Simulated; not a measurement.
## Molecular dynamics, with input and output: C$_{2}$H$_{5}$GaOS (part 1 of 4)

C$_{2}$H$_{5}$GaOS, computed with RKS PBE-D4/def2-SVP.

It belongs to a series of runs on one base structure; here: dynamics from the highest image of the converged band. Figures and captions count atoms from 1; the log counts them from 0 in places.

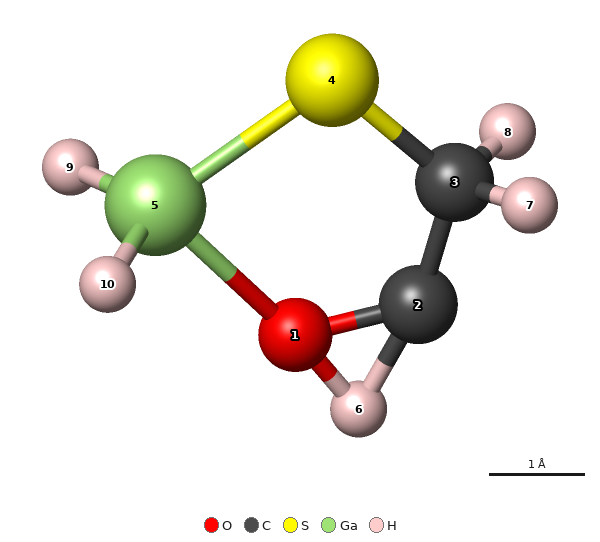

Fig. 1: The starting structure (ball-and-stick view, seen at a tilt; atoms are numbered from 1 in the order of the input). Sticks mark near contacts.

## Input file
```yaml
crystal:
  periodic: [false, false, false]
  atoms:
    - { symbol: O, position_ang: [0.23199, 0.564462, 1.089187] }
    - { symbol: C, position_ang: [0.44471, -0.75616, 1.075225] }
    - { symbol: C, position_ang: [0.181626, -1.458049, -0.188192] }
    - { symbol: S, position_ang: [-0.415855, -0.506371, -1.639118] }
    - { symbol: Ga, position_ang: [-0.48087, 1.617196, -0.721939] }
    - { symbol: H, position_ang: [0.601486, 0.131084, 2.078876] }
    - { symbol: H, position_ang: [1.129801, -1.9984, -0.426676] }
    - { symbol: H, position_ang: [-0.529776, -2.278858, 0.071869] }
    - { symbol: H, position_ang: [-1.905993, 2.13007, -0.273753] }
    - { symbol: H, position_ang: [0.74289, 2.555027, -1.065479] }
basis:
  gaussian: { orbitals: def2-SVP }
hamiltonian:
  xc: pbe
  dispersion: d4
md:
  timestep: 0.5
  n_steps: 200
  ensemble: nve
  temperature: 100.0
  initial_velocities: maxwell_boltzmann
  seed: 12399
```

Run as:
```bash
dft run input.yaml --threads 2 --pin off --max-ram 3072MiB --backend cpu --events-out ev --progress --plain --runs-dir out
```

## What the program printed
```
Engine: dft, x86_64-unknown-linux-gnu
Functional definition: PBE
  parameter kappa = 0.804
  parameter beta = 0.06672455060314922
  exchange = pbe_x(kappa = kappa, mu = beta*pi^2/3)
  correlation = pbe_c(beta = beta)
1309 factors; their error is unknown
mean field evaluation 1: about -67376.1151 eV, gradient 5.4e1 eV
mean field evaluation 2: about -67366.1041 eV, gradient 8.6e1 eV
mean field evaluation 4: about -67381.8808 eV, gradient 9.7e0 eV
mean field evaluation 8: about -67382.1087 eV, gradient 4.8e-2 eV
mean field evaluation 16: about -67382.0427 eV, gradient 2.4e-4 eV
mean field -67382.04274983 eV, -2476.2443978674 hartree, gradient 2.9e-5 eV, S^2 0.000000; 0 other end points of the search recorded, 0 dependent functions left out
the calculation of the forces begins
reference -67382.04279161 eV, -2476.2443994026 hartree; 36, 36 occupied and 81, 81 virtual orbitals, 1309 factors
md step     0: t =     0.00 fs  T =   100.0 K  F+E_penalty+E_count = -67382.31318887 eV  E_kin = 0.103408 eV  conserved = -67382.20978087 eV  (29 SCF iters)
these checks for a lower state are left out or cut short: starts, cluster_reference, orbital_swaps, neighbouring_geometries, increment
1309 factors; their error is unknown
mean field -67382.04224158 eV, -2476.2443791895 hartree, gradient 2.5e-5 eV, S^2 0.000000; 0 other end points of the search recorded, 0 dependent functions left out
the calculation of the forces begins
reference -67382.04228333 eV, -2476.2443807238 hartree; 36, 36 occupied and 81, 81 virtual orbitals, 1309 factors
md step     1: t =     0.50 fs  T =    99.5 K  F+E_penalty+E_count = -67382.31268591 eV  E_kin = 0.102909 eV  conserved = -67382.20977650 eV  (32 SCF iters)
[... from here on the SCF iterations and repeated set-up lines of each step are left out, up to the last step ...]
md step     2: t =     1.00 fs  T =    98.3 K  F+E_penalty+E_count = -67382.31134765 eV  E_kin = 0.101601 eV  conserved = -67382.20974654 eV  (35 SCF iters)
md step     3: t =     1.50 fs  T =    96.7 K  F+E_penalty+E_count = -67382.30968670 eV  E_kin = 0.099992 eV  conserved = -67382.20969505 eV  (33 SCF iters)
md step     4: t =     2.00 fs  T =    95.7 K  F+E_penalty+E_count = -67382.30855643 eV  E_kin = 0.098926 eV  conserved = -67382.20962994 eV  (33 SCF iters)
md step     5: t =     2.50 fs  T =    96.2 K  F+E_penalty+E_count = -67382.30902430 eV  E_kin = 0.099463 eV  conserved = -67382.20956153 eV  (33 SCF iters)
md step     6: t =     3.00 fs  T =    99.3 K  F+E_penalty+E_count = -67382.31221020 eV  E_kin = 0.102710 eV  conserved = -67382.20949973 eV  (32 SCF iters)
md step     7: t =     3.50 fs  T =   106.1 K  F+E_penalty+E_count = -67382.31913223 eV  E_kin = 0.109681 eV  conserved = -67382.20945118 eV  (32 SCF iters)
md step     8: t =     4.00 fs  T =   117.2 K  F+E_penalty+E_count = -67382.33060568 eV  E_kin = 0.121188 eV  conserved = -67382.20941733 eV  (32 SCF iters)
md step     9: t =     4.50 fs  T =   133.3 K  F+E_penalty+E_count = -67382.34722408 eV  E_kin = 0.137829 eV  conserved = -67382.20939536 eV  (32 SCF iters)
md step    10: t =     5.00 fs  T =   154.8 K  F+E_penalty+E_count = -67382.36940961 eV  E_kin = 0.160026 eV  conserved = -67382.20938329 eV  (32 SCF iters)
md step    11: t =     5.50 fs  T =   181.9 K  F+E_penalty+E_count = -67382.39747517 eV  E_kin = 0.188096 eV  conserved = -67382.20937888 eV  (33 SCF iters)
md step    12: t =     6.00 fs  T =   215.0 K  F+E_penalty+E_count = -67382.43169677 eV  E_kin = 0.222325 eV  conserved = -67382.20937142 eV  (32 SCF iters)
md step    13: t =     6.50 fs  T =   254.4 K  F+E_penalty+E_count = -67382.47244511 eV  E_kin = 0.263086 eV  conserved = -67382.20935888 eV  (32 SCF iters)
md step    14: t =     7.00 fs  T =   300.6 K  F+E_penalty+E_count = -67382.52019234 eV  E_kin = 0.310827 eV  conserved = -67382.20936526 eV  (32 SCF iters)
md step    15: t =     7.50 fs  T =   353.7 K  F+E_penalty+E_count = -67382.57520836 eV  E_kin = 0.365786 eV  conserved = -67382.20942191 eV  (32 SCF iters)
md step    16: t =     8.00 fs  T =   413.5 K  F+E_penalty+E_count = -67382.63711090 eV  E_kin = 0.427555 eV  conserved = -67382.20955555 eV  (32 SCF iters, 3 dispersion substeps)
md step    17: t =     8.50 fs  T =   478.4 K  F+E_penalty+E_count = -67382.70447189 eV  E_kin = 0.494699 eV  conserved = -67382.20977263 eV  (30 SCF iters, 3 dispersion substeps)
md step    18: t =     9.00 fs  T =   546.0 K  F+E_penalty+E_count = -67382.77463063 eV  E_kin = 0.564571 eV  conserved = -67382.21005965 eV  (30 SCF iters, 3 dispersion substeps)
md step    19: t =     9.50 fs  T =   612.6 K  F+E_penalty+E_count = -67382.84385067 eV  E_kin = 0.633472 eV  conserved = -67382.21037868 eV  (31 SCF iters, 3 dispersion substeps)
md step    20: t =    10.00 fs  T =   674.2 K  F+E_penalty+E_count = -67382.90782904 eV  E_kin = 0.697147 eV  conserved = -67382.21068185 eV  (31 SCF iters, 3 dispersion substeps)
md step    21: t =    10.50 fs  T =   726.7 K  F+E_penalty+E_count = -67382.96237140 eV  E_kin = 0.751439 eV  conserved = -67382.21093248 eV  (31 SCF iters, 3 dispersion substeps)
md step    22: t =    11.00 fs  T =   766.7 K  F+E_penalty+E_count = -67383.00395109 eV  E_kin = 0.792833 eV  conserved = -67382.21111849 eV  (31 SCF iters, 3 dispersion substeps)
md step    23: t =    11.50 fs  T =   791.8 K  F+E_penalty+E_count = -67383.02997732 eV  E_kin = 0.818734 eV  conserved = -67382.21124295 eV  (31 SCF iters, 3 dispersion substeps)
md step    24: t =    12.00 fs  T =   800.3 K  F+E_penalty+E_count = -67383.03886349 eV  E_kin = 0.827559 eV  conserved = -67382.21130446 eV  (31 SCF iters, 3 dispersion substeps)
md step    25: t =    12.50 fs  T =   791.9 K  F+E_penalty+E_count = -67383.03012669 eV  E_kin = 0.818839 eV  conserved = -67382.21128775 eV  (30 SCF iters, 3 dispersion substeps)
md step    26: t =    13.00 fs  T =   767.3 K  F+E_penalty+E_count = -67383.00461569 eV  E_kin = 0.793441 eV  conserved = -67382.21117496 eV  (30 SCF iters, 3 dispersion substeps)
md step    27: t =    13.50 fs  T =   728.9 K  F+E_penalty+E_count = -67382.96470717 eV  E_kin = 0.753742 eV  conserved = -67382.21096552 eV  (32 SCF iters, 3 dispersion substeps)
md step    28: t =    14.00 fs  T =   680.4 K  F+E_penalty+E_count = -67382.91422248 eV  E_kin = 0.703537 eV  conserved = -67382.21068501 eV  (31 SCF iters, 3 dispersion substeps)
md step    29: t =    14.50 fs  T =   626.2 K  F+E_penalty+E_count = -67382.85796558 eV  E_kin = 0.647587 eV  conserved = -67382.21037828 eV  (32 SCF iters, 3 dispersion substeps)
md step    30: t =    15.00 fs  T =   571.4 K  F+E_penalty+E_count = -67382.80099094 eV  E_kin = 0.590896 eV  conserved = -67382.21009540 eV  (32 SCF iters, 3 dispersion substeps)
md step    31: t =    15.50 fs  T =   520.2 K  F+E_penalty+E_count = -67382.74780957 eV  E_kin = 0.537930 eV  conserved = -67382.20987991 eV  (31 SCF iters, 3 dispersion substeps)
md step    32: t =    16.00 fs  T =   475.7 K  F+E_penalty+E_count = -67382.70170354 eV  E_kin = 0.491940 eV  conserved = -67382.20976380 eV  (31 SCF iters, 3 dispersion substeps)
md step    33: t =    16.50 fs  T =   439.5 K  F+E_penalty+E_count = -67382.66423686 eV  E_kin = 0.454472 eV  conserved = -67382.20976518 eV  (31 SCF iters, 3 dispersion substeps)
md step    34: t =    17.00 fs  T =   411.1 K  F+E_penalty+E_count = -67382.63501408 eV  E_kin = 0.425132 eV  conserved = -67382.20988219 eV  (32 SCF iters, 3 dispersion substeps)
md step    35: t =    17.50 fs  T =   388.5 K  F+E_penalty+E_count = -67382.61177492 eV  E_kin = 0.401691 eV  conserved = -67382.21008417 eV  (32 SCF iters, 3 dispersion substeps)
md step    36: t =    18.00 fs  T =   368.1 K  F+E_penalty+E_count = -67382.59097242 eV  E_kin = 0.380673 eV  conserved = -67382.21029975 eV  (32 SCF iters, 3 dispersion substeps)
md step    37: t =    18.50 fs  T =   346.8 K  F+E_penalty+E_count = -67382.56898996 eV  E_kin = 0.358573 eV  conserved = -67382.21041654 eV  (33 SCF iters, 3 dispersion substeps)
md step    38: t =    19.00 fs  T =   322.6 K  F+E_penalty+E_count = -67382.54394293 eV  E_kin = 0.333627 eV  conserved = -67382.21031620 eV  (31 SCF iters, 3 dispersion substeps)
md step    39: t =    19.50 fs  T =   297.4 K  F+E_penalty+E_count = -67382.51746925 eV  E_kin = 0.307515 eV  conserved = -67382.20995457 eV  (33 SCF iters, 3 dispersion substeps)
md step    40: t =    20.00 fs  T =   276.4 K  F+E_penalty+E_count = -67382.49526382 eV  E_kin = 0.285815 eV  conserved = -67382.20944929 eV  (32 SCF iters, 3 dispersion substeps)
md step    41: t =    20.50 fs  T =   267.0 K  F+E_penalty+E_count = -67382.48514065 eV  E_kin = 0.276075 eV  conserved = -67382.20906536 eV  (31 SCF iters, 3 dispersion substeps)
md step    42: t =    21.00 fs  T =   274.6 K  F+E_penalty+E_count = -67382.49297107 eV  E_kin = 0.283929 eV  conserved = -67382.20904163 eV  (32 SCF iters, 3 dispersion substeps)
md step    43: t =    21.50 fs  T =   299.5 K  F+E_penalty+E_count = -67382.51911314 eV  E_kin = 0.309725 eV  conserved = -67382.20938848 eV  (32 SCF iters, 3 dispersion substeps)
md step    44: t =    22.00 fs  T =   336.9 K  F+E_penalty+E_count = -67382.55823138 eV  E_kin = 0.348347 eV  conserved = -67382.20988415 eV  (32 SCF iters, 3 dispersion substeps)
md step    45: t =    22.50 fs  T =   379.4 K  F+E_penalty+E_count = -67382.60258643 eV  E_kin = 0.392317 eV  conserved = -67382.21026903 eV  (32 SCF iters, 3 dispersion substeps)
md step    46: t =    23.00 fs  T =   421.2 K  F+E_penalty+E_count = -67382.64599940 eV  E_kin = 0.435575 eV  conserved = -67382.21042390 eV  (32 SCF iters, 3 dispersion substeps)
md step    47: t =    23.50 fs  T =   459.8 K  F+E_penalty+E_count = -67382.68583325 eV  E_kin = 0.475447 eV  conserved = -67382.21038655 eV  (32 SCF iters, 3 dispersion substeps)
md step    48: t =    24.00 fs  T =   495.4 K  F+E_penalty+E_count = -67382.72258295 eV  E_kin = 0.512317 eV  conserved = -67382.21026634 eV  (32 SCF iters, 3 dispersion substeps)
md step    49: t =    24.50 fs  T =   530.0 K  F+E_penalty+E_count = -67382.75825541 eV  E_kin = 0.548092 eV  conserved = -67382.21016311 eV  (32 SCF iters, 3 dispersion substeps)
md step    50: t =    25.00 fs  T =   565.4 K  F+E_penalty+E_count = -67382.79477592 eV  E_kin = 0.584642 eV  conserved = -67382.21013408 eV  (32 SCF iters, 3 dispersion substeps)
md step    51: t =    25.50 fs  T =   602.3 K  F+E_penalty+E_count = -67382.83298974 eV  E_kin = 0.622792 eV  conserved = -67382.21019808 eV  (32 SCF iters, 3 dispersion substeps)
md step    52: t =    26.00 fs  T =   640.1 K  F+E_penalty+E_count = -67382.87226908 eV  E_kin = 0.661920 eV  conserved = -67382.21034901 eV  (31 SCF iters, 3 dispersion substeps)
md step    53: t =    26.50 fs  T =   676.9 K  F+E_penalty+E_count = -67382.91053693 eV  E_kin = 0.699970 eV  conserved = -67382.21056706 eV  (32 SCF iters, 3 dispersion substeps)
md step    54: t =    27.00 fs  T =   709.5 K  F+E_penalty+E_count = -67382.94454050 eV  E_kin = 0.733717 eV  conserved = -67382.21082343 eV  (31 SCF iters, 3 dispersion substeps)
md step    55: t =    27.50 fs  T =   734.2 K  F+E_penalty+E_count = -67382.97029974 eV  E_kin = 0.759221 eV  conserved = -67382.21107916 eV  (31 SCF iters, 3 dispersion substeps)
md step    56: t =    28.00 fs  T =   747.0 K  F+E_penalty+E_count = -67382.98372620 eV  E_kin = 0.772441 eV  conserved = -67382.21128504 eV  (31 SCF iters, 3 dispersion substeps)
md step    57: t =    28.50 fs  T =   744.6 K  F+E_penalty+E_count = -67382.98139952 eV  E_kin = 0.770012 eV  conserved = -67382.21138790 eV  (31 SCF iters, 3 dispersion substeps)
md step    58: t =    29.00 fs  T =   725.3 K  F+E_penalty+E_count = -67382.96140054 eV  E_kin = 0.750054 eV  conserved = -67382.21134671 eV  (32 SCF iters, 3 dispersion substeps)
md step    59: t =    29.50 fs  T =   689.3 K  F+E_penalty+E_count = -67382.92396702 eV  E_kin = 0.712815 eV  conserved = -67382.21115198 eV  (31 SCF iters, 3 dispersion substeps)
md step    60: t =    30.00 fs  T =   639.1 K  F+E_penalty+E_count = -67382.87167250 eV  E_kin = 0.660833 eV  conserved = -67382.21083957 eV  (31 SCF iters, 3 dispersion substeps)
md step    61: t =    30.50 fs  T =   578.7 K  F+E_penalty+E_count = -67382.80893913 eV  E_kin = 0.598460 eV  conserved = -67382.21047949 eV  (31 SCF iters, 3 dispersion substeps)
md step    62: t =    31.00 fs  T =   513.4 K  F+E_penalty+E_count = -67382.74103198 eV  E_kin = 0.530889 eV  conserved = -67382.21014314 eV  (31 SCF iters, 3 dispersion substeps)
md step    63: t =    31.50 fs  T =   447.9 K  F+E_penalty+E_count = -67382.67299495 eV  E_kin = 0.463123 eV  conserved = -67382.20987211 eV  (31 SCF iters, 3 dispersion substeps)
md step    64: t =    32.00 fs  T =   386.2 K  F+E_penalty+E_count = -67382.60899146 eV  E_kin = 0.399321 eV  conserved = -67382.20967015 eV  (31 SCF iters, 3 dispersion substeps)
md step    65: t =    32.50 fs  T =   331.4 K  F+E_penalty+E_count = -67382.55218580 eV  E_kin = 0.342666 eV  conserved = -67382.20952007 eV  (31 SCF iters, 3 dispersion substeps)
md step    66: t =    33.00 fs  T =   285.8 K  F+E_penalty+E_count = -67382.50495020 eV  E_kin = 0.295545 eV  conserved = -67382.20940556 eV  (31 SCF iters, 3 dispersion substeps)
md step    67: t =    33.50 fs  T =   251.2 K  F+E_penalty+E_count = -67382.46909618 eV  E_kin = 0.259776 eV  conserved = -67382.20931981 eV  (31 SCF iters, 3 dispersion substeps)
md step    68: t =    34.00 fs  T =   228.9 K  F+E_penalty+E_count = -67382.44598034 eV  E_kin = 0.236716 eV  conserved = -67382.20926464 eV  (32 SCF iters, 3 dispersion substeps)
md step    69: t =    34.50 fs  T =   219.8 K  F+E_penalty+E_count = -67382.43648873 eV  E_kin = 0.227245 eV  conserved = -67382.20924386 eV  (32 SCF iters, 3 dispersion substeps)
md step    70: t =    35.00 fs  T =   224.1 K  F+E_penalty+E_count = -67382.44097054 eV  E_kin = 0.231709 eV  conserved = -67382.20926148 eV  (32 SCF iters, 3 dispersion substeps)
md step    71: t =    35.50 fs  T =   241.6 K  F+E_penalty+E_count = -67382.45916274 eV  E_kin = 0.249841 eV  conserved = -67382.20932171 eV  (32 SCF iters, 3 dispersion substeps)
md step    72: t =    36.00 fs  T =   271.4 K  F+E_penalty+E_count = -67382.49012010 eV  E_kin = 0.280692 eV  conserved = -67382.20942802 eV  (31 SCF iters, 3 dispersion substeps)
md step    73: t =    36.50 fs  T =   312.0 K  F+E_penalty+E_count = -67382.53216638 eV  E_kin = 0.322586 eV  conserved = -67382.20958080 eV  (32 SCF iters, 3 dispersion substeps)
md step    74: t =    37.00 fs  T =   360.8 K  F+E_penalty+E_count = -67382.58290302 eV  E_kin = 0.373130 eV  conserved = -67382.20977300 eV  (31 SCF iters, 3 dispersion substeps)
md step    75: t =    37.50 fs  T =   415.2 K  F+E_penalty+E_count = -67382.63933477 eV  E_kin = 0.429347 eV  conserved = -67382.20998796 eV  (31 SCF iters, 3 dispersion substeps)
md step    76: t =    38.00 fs  T =   471.9 K  F+E_penalty+E_count = -67382.69814676 eV  E_kin = 0.487948 eV  conserved = -67382.21019852 eV  (30 SCF iters, 3 dispersion substeps)
md step    77: t =    38.50 fs  T =   527.7 K  F+E_penalty+E_count = -67382.75610314 eV  E_kin = 0.545723 eV  conserved = -67382.21037967 eV  (31 SCF iters, 3 dispersion substeps)
md step    78: t =    39.00 fs  T =   580.1 K  F+E_penalty+E_count = -67382.81040309 eV  E_kin = 0.599880 eV  conserved = -67382.21052355 eV  (31 SCF iters, 3 dispersion substeps)
md step    79: t =    39.50 fs  T =   626.8 K  F+E_penalty+E_count = -67382.85878376 eV  E_kin = 0.648137 eV  conserved = -67382.21064633 eV  (31 SCF iters, 3 dispersion substeps)
md step    80: t =    40.00 fs  T =   665.8 K  F+E_penalty+E_count = -67382.89928806 eV  E_kin = 0.688512 eV  conserved = -67382.21077563 eV  (32 SCF iters, 3 dispersion substeps)
md step    81: t =    40.50 fs  T =   695.3 K  F+E_penalty+E_count = -67382.92990676 eV  E_kin = 0.718987 eV  conserved = -67382.21091950 eV  (31 SCF iters, 3 dispersion substeps)
md step    82: t =    41.00 fs  T =   713.2 K  F+E_penalty+E_count = -67382.94851366 eV  E_kin = 0.737466 eV  conserved = -67382.21104787 eV  (31 SCF iters, 3 dispersion substeps)
md step    83: t =    41.50 fs  T =   717.8 K  F+E_penalty+E_count = -67382.95333180 eV  E_kin = 0.742224 eV  conserved = -67382.21110768 eV  (32 SCF iters, 3 dispersion substeps)
md step    84: t =    42.00 fs  T =   708.5 K  F+E_penalty+E_count = -67382.94370797 eV  E_kin = 0.732649 eV  conserved = -67382.21105848 eV  (31 SCF iters, 3 dispersion substeps)
md step    85: t =    42.50 fs  T =   686.4 K  F+E_penalty+E_count = -67382.92068295 eV  E_kin = 0.709785 eV  conserved = -67382.21089789 eV  (31 SCF iters, 3 dispersion substeps)
md step    86: t =    43.00 fs  T =   654.0 K  F+E_penalty+E_count = -67382.88698997 eV  E_kin = 0.676328 eV  conserved = -67382.21066149 eV  (33 SCF iters, 3 dispersion substeps)
md step    87: t =    43.50 fs  T =   615.1 K  F+E_penalty+E_count = -67382.84649116 eV  E_kin = 0.636088 eV  conserved = -67382.21040280 eV  (34 SCF iters, 3 dispersion substeps)
md step    88: t =    44.00 fs  T =   573.6 K  F+E_penalty+E_count = -67382.80333587 eV  E_kin = 0.593163 eV  conserved = -67382.21017288 eV  (32 SCF iters, 3 dispersion substeps)
md step    89: t =    44.50 fs  T =   533.0 K  F+E_penalty+E_count = -67382.76114734 eV  E_kin = 0.551137 eV  conserved = -67382.21001000 eV  (33 SCF iters, 3 dispersion substeps)
md step    90: t =    45.00 fs  T =   495.6 K  F+E_penalty+E_count = -67382.72241666 eV  E_kin = 0.512481 eV  conserved = -67382.20993525 eV  (33 SCF iters, 3 dispersion substeps)
md step    91: t =    45.50 fs  T =   462.5 K  F+E_penalty+E_count = -67382.68817045 eV  E_kin = 0.478217 eV  conserved = -67382.20995360 eV  (32 SCF iters, 3 dispersion substeps)
md step    92: t =    46.00 fs  T =   433.1 K  F+E_penalty+E_count = -67382.65792223 eV  E_kin = 0.447873 eV  conserved = -67382.21004945 eV  (32 SCF iters, 3 dispersion substeps)
md step    93: t =    46.50 fs  T =   405.9 K  F+E_penalty+E_count = -67382.62995706 eV  E_kin = 0.419772 eV  conserved = -67382.21018465 eV  (32 SCF iters, 3 dispersion substeps)
md step    94: t =    47.00 fs  T =   378.8 K  F+E_penalty+E_count = -67382.60201077 eV  E_kin = 0.391719 eV  conserved = -67382.21029196 eV  (32 SCF iters, 3 dispersion substeps)
md step    95: t =    47.50 fs  T =   350.2 K  F+E_penalty+E_count = -67382.57237143 eV  E_kin = 0.362084 eV  conserved = -67382.21028772 eV  (31 SCF iters, 3 dispersion substeps)
md step    96: t =    48.00 fs  T =   320.1 K  F+E_penalty+E_count = -67382.54117007 eV  E_kin = 0.331057 eV  conserved = -67382.21011262 eV  (32 SCF iters, 3 dispersion substeps)
md step    97: t =    48.50 fs  T =   291.5 K  F+E_penalty+E_count = -67382.51122498 eV  E_kin = 0.301436 eV  conserved = -67382.20978874 eV  (32 SCF iters, 3 dispersion substeps)
md step    98: t =    49.00 fs  T =   269.0 K  F+E_penalty+E_count = -67382.48758878 eV  E_kin = 0.278139 eV  conserved = -67382.20944967 eV  (32 SCF iters, 3 dispersion substeps)
md step    99: t =    49.50 fs  T =   257.4 K  F+E_penalty+E_count = -67382.47545003 eV  E_kin = 0.266171 eV  conserved = -67382.20927890 eV  (32 SCF iters, 3 dispersion substeps)
md step   100: t =    50.00 fs  T =   259.2 K  F+E_penalty+E_count = -67382.47736453 eV  E_kin = 0.267987 eV  conserved = -67382.20937726 eV  (32 SCF iters, 3 dispersion substeps)
```

Run time: the PBE-D4/def2-SVP dynamics run behind this (10 atoms in its input) took 3.7 min (wall time) on 2 threads of Intel Xeon 6975P-C (Granite Rapids), with a peak memory of 0.18 GiB. The host was shared with other jobs. The program was a development build.
